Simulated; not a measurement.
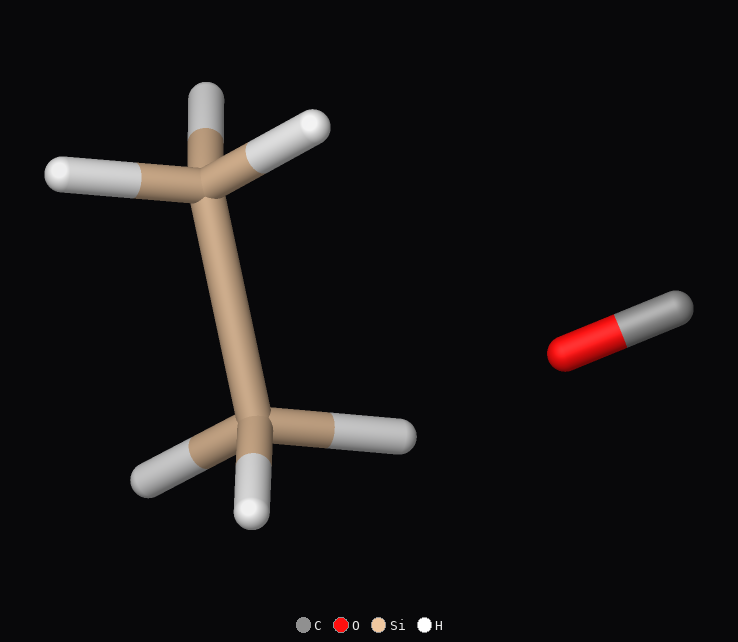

Geometry: a pair of rigid molecules at a changed separation. Level of theory: RKS PBE0-D4/def2-TZVPPD.

Q: Estimate the LUMO energy (Kohn–Sham orbital).

A: −0.76 eV.

Q: Estimate the HOMO energy (Kohn–Sham orbital).

A: −8.38 eV.

Q: Give the dispersion correction at this level.

A: −13.7 kJ/mol.

The PBE0-D4/def2-TZVPPD run behind this (10 atoms in its input) took 3.3 s of wall time on 4 threads of Arm Neoverse V2. The host was shared, so the time is rough. The program was a development build.
